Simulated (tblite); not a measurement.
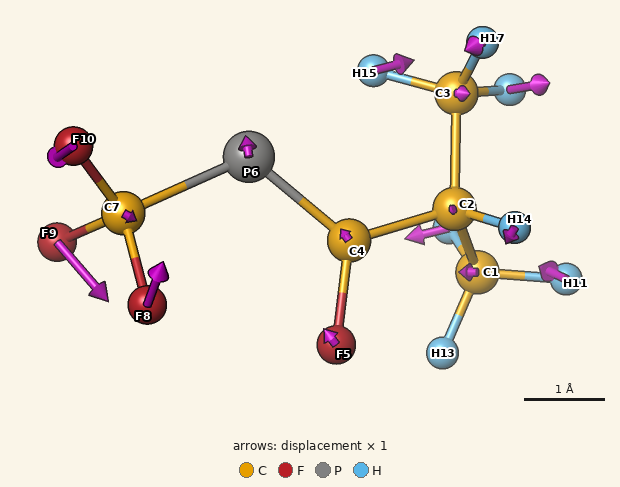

A relaxation of C5H7F4P. The starting structure is drawn; purple arrows show the displacements, at their true length. The two geometries are superimposed by the best rigid fit.

A ball-and-stick model, seen at a tilt.

These are results of GFN2-xTB geometry optimisation, gas phase (tblite 0.8.0), not measurements. 

> What did the optimiser do to the structure, and how much energy did it gain?

The atom that moves furthest after the best rigid fit is an F atom (1.04 Å). Largest moves by element: F 1.04 Å, H 0.85 Å, P 0.30 Å, C 0.28 Å. Among the contacts that change: C–F 1.390 → 1.338 Å, C–P 1.864 → 1.908 Å, C–H 1.125 → 1.087 Å, C–P 1.660 → 1.686 Å. Bond angles that change, for instance: C–P–C 116.6° → 97.3°, P–C–F 108.4° → 113.3°, H–C–H 113.4° → 108.6°. Groups turn about C–P by about 35°, C–C by about 35°, C–C by about 25°. Over 112 geometry steps the energy falls by 0.964 eV.
